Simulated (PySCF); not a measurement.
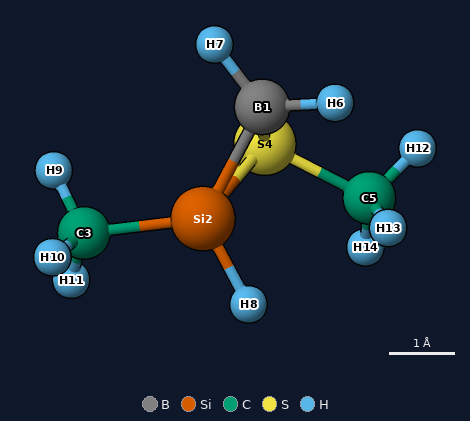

Fig. 1: The input geometry of run A (ball-and-stick view, seen at a tilt; atoms are numbered from 1 in the order of the input).

**What a change does: NMR shielding calculation on C$_{2}$H$_{9}$BSSi**

System: C$_{2}$H$_{9}$BSSi.
Method of run A: GIAO PBE0/STO-3G NMR shielding, non-relativistic, gas phase (PySCF 2.14.0).

The geometry comes from this level: PBE0-D3(BJ)/def2-SVP. Text and figures count atoms from 1; the logs count them from 0 in places.

## Input file, run A
```
{"job": {"kind": "nmr", "xc": "PBE0", "basis": "STO-3G", "pop": true}, "charge": 0, "multiplicity": 1}
B     -0.761175     1.394507    -0.080213
Si    -0.561228    -0.187382     1.061413
C     -1.659700    -1.705093     1.013464
S      0.510553     0.061977    -0.923627
C      2.142557     0.655502    -0.394400
H     -0.182799     2.426938     0.170161
H     -1.764421     1.409638    -0.758775
H      0.546048    -0.368246     2.051599
H     -2.297816    -1.687053     0.117967
H     -2.319731    -1.703233     1.896442
H     -1.076660    -2.637640     1.023710
H      2.495443     1.377095    -1.143406
H      2.076509     1.152775     0.582183
H      2.834454    -0.195188    -0.339400
```

The first line tells a small driver script what to run in PySCF; the rest is the geometry in Å.

Command:
```bash
OMP_NUM_THREADS=1 python <driver script> task.json out
```

Hardware: 1 CPU thread, shared host.

## Output (run A)
```
coarse grid: 12088 points
cycle   1  E = -784.8058126956  dE = -2.016e-01  |g| = 2.710e-01  |ddm| = 4.331e+00
cycle   2  E = -784.8145723117  dE = -8.760e-03  |g| = 2.379e-01  |ddm| = 8.915e-01
cycle   3  E = -784.8363465184  dE = -2.177e-02  |g| = 1.991e-02  |ddm| = 4.404e-01
cycle   4  E = -784.8364737624  dE = -1.272e-04  |g| = 1.159e-02  |ddm| = 5.626e-02
cycle   5  E = -784.8365276511  dE = -5.389e-05  |g| = 5.655e-04  |ddm| = 2.082e-02
cycle   6  E = -784.8365278015  dE = -1.504e-07  |g| = 1.466e-04  |ddm| = 1.356e-03
final grid: 105648 points
cycle   7  E = -784.8122548790  dE = -4.026e-06  |g| = 5.669e-03  |ddm| = 1.871e-02
cycle   8  E = -784.8122546553  dE =  2.237e-07  |g| = 5.689e-03  |ddm| = 1.766e-02
cycle   9  E = -784.8122665338  dE = -1.188e-05  |g| = 3.144e-04  |ddm| = 9.152e-03
cycle  10  E = -784.8122665752  dE = -4.140e-08  |g| = 1.647e-05  |ddm| = 6.047e-04
cycle  11  E = -784.8122665753  dE = -1.621e-10  |g| = 5.803e-06  |ddm| = 5.449e-05
converged SCF energy = -784.8122665753

GIAO shielding tensors (ppm)
atom      isotropic    diamagn.    paramagn.     s11        s22        s33       span
  0 B      139.683     201.938     -62.255    119.668    132.585    166.795     47.127
  1 Si     508.003     873.514    -365.512    423.752    539.282    560.974    137.222
  2 C      233.433     246.286     -12.853    229.319    233.031    237.950      8.630
  3 S      962.630    1047.083     -84.453    767.933    794.225   1325.730    557.797
  4 C      209.159     248.342     -39.183    192.182    202.189    233.106     40.924
  5 H       30.845      33.008      -2.164     27.285     29.501     35.748      8.463
  6 H       30.665      32.837      -2.171     27.732     28.325     35.939      8.206
  7 H       30.545      33.990      -3.445     25.326     30.323     35.987     10.661
  8 H       32.364      30.995       1.370     26.211     30.332     40.550     14.338
  9 H       32.391      28.967       3.424     27.049     28.565     41.558     14.509
 10 H       32.186      30.541       1.645     26.638     29.535     40.384     13.746
 11 H       31.415      29.984       1.431     25.851     27.747     40.645     14.794
 12 H       31.975      32.658      -0.683     26.015     31.443     38.468     12.453
 13 H       31.679      30.938       0.742     26.324     28.217     40.496     14.172
```

Run B used a changed input.

## The two runs side by side

```csv
quantity,run A,run B
outcome,converged,converged
total energy (hartree),−784.812267,−792.715360
HOMO (eV),−4.39,−7.21
LUMO (eV),4.03,−0.52
dipole moment (D),2.95,2.63
shielding of B1 (ppm),139.7,127.1
shielding of Si2 (ppm),508.0,352.1
shielding of C3 (ppm),233.4,196.2
shielding of S4 (ppm),962.6,868.8
shielding of C5 (ppm),209.2,167.4
shielding of H7 (ppm),30.7,29.2
shielding of H8 (ppm),30.5,28.8
SCF iterations,11,12
basis functions,42,71
wall time (shared host),3.2 s,5.8 s
```

Which change of the input explains these differences?

The change (lines with − go, lines with + come):
```diff
-"basis": "STO-3G"
+"basis": "pcSseg-0"
```

The total energy of run B is 4959.3 kcal/mol lower, which measures the change of settings and not a stability. The HOMO goes from −4.39 to −7.21 eV. The LUMO goes from 4.03 to −0.52 eV. The dipole moment goes from 2.95 to 2.63 D. Of all shieldings, the largest change is that of Si2, by −155.9 ppm. The SCF takes 12 iterations against 11. The basis functions go from 42 to 71.

## Output (run B)
```
coarse grid: 12088 points
cycle   1  E = -792.6201235558  dE =  1.479e-01  |g| = 3.234e-01  |ddm| = 3.708e+00
cycle   2  E = -792.6230025807  dE = -2.879e-03  |g| = 3.153e-01  |ddm| = 1.144e+00
cycle   3  E = -792.6551760912  dE = -3.217e-02  |g| = 2.254e-02  |ddm| = 5.293e-01
cycle   4  E = -792.6552924194  dE = -1.163e-04  |g| = 1.130e-02  |ddm| = 4.700e-02
cycle   5  E = -792.6553293744  dE = -3.696e-05  |g| = 2.122e-03  |ddm| = 1.992e-02
cycle   6  E = -792.6553307678  dE = -1.393e-06  |g| = 5.494e-04  |ddm| = 4.908e-03
final grid: 105648 points
cycle   7  E = -792.7153501008  dE = -1.071e-05  |g| = 5.944e-03  |ddm| = 2.407e-02
cycle   8  E = -792.7153455885  dE =  4.512e-06  |g| = 7.180e-03  |ddm| = 1.819e-02
cycle   9  E = -792.7153599938  dE = -1.441e-05  |g| = 3.436e-04  |ddm| = 1.037e-02
cycle  10  E = -792.7153600351  dE = -4.137e-08  |g| = 7.764e-05  |ddm| = 8.621e-04
cycle  11  E = -792.7153600373  dE = -2.153e-09  |g| = 1.923e-05  |ddm| = 2.010e-04
cycle  12  E = -792.7153600374  dE = -1.301e-10  |g| = 4.598e-06  |ddm| = 5.417e-05
converged SCF energy = -792.7153600374

GIAO shielding tensors (ppm)
atom      isotropic    diamagn.    paramagn.     s11        s22        s33       span
  0 B      127.089     198.262     -71.173    103.448    124.513    153.306     49.858
  1 Si     352.135     878.736    -526.601    244.231    398.637    413.537    169.306
  2 C      196.181     258.520     -62.339    186.949    197.816    203.777     16.828
  3 S      868.841    1055.945    -187.104    679.269    694.149   1233.104    553.835
  4 C      167.385     255.827     -88.443    141.561    159.956    200.637     59.077
  5 H       29.700      30.076      -0.376     25.295     28.625     35.180      9.885
  6 H       29.230      29.939      -0.710     25.212     27.002     35.475     10.263
  7 H       28.803      30.376      -1.574     23.909     28.763     33.736      9.827
  8 H       32.561      30.916       1.645     26.785     30.827     40.071     13.286
  9 H       32.696      30.203       2.493     28.004     29.174     40.909     12.904
 10 H       31.906      30.705       1.200     26.646     29.937     39.134     12.488
 11 H       30.871      30.669       0.202     25.105     27.319     40.190     15.085
 12 H       32.218      30.437       1.781     26.755     31.050     38.848     12.092
 13 H       30.999      30.467       0.532     25.162     27.677     40.158     14.995
```

Hardware for the timed runs behind this: one thread of Arm Neoverse V2. The machines were shared with other jobs.
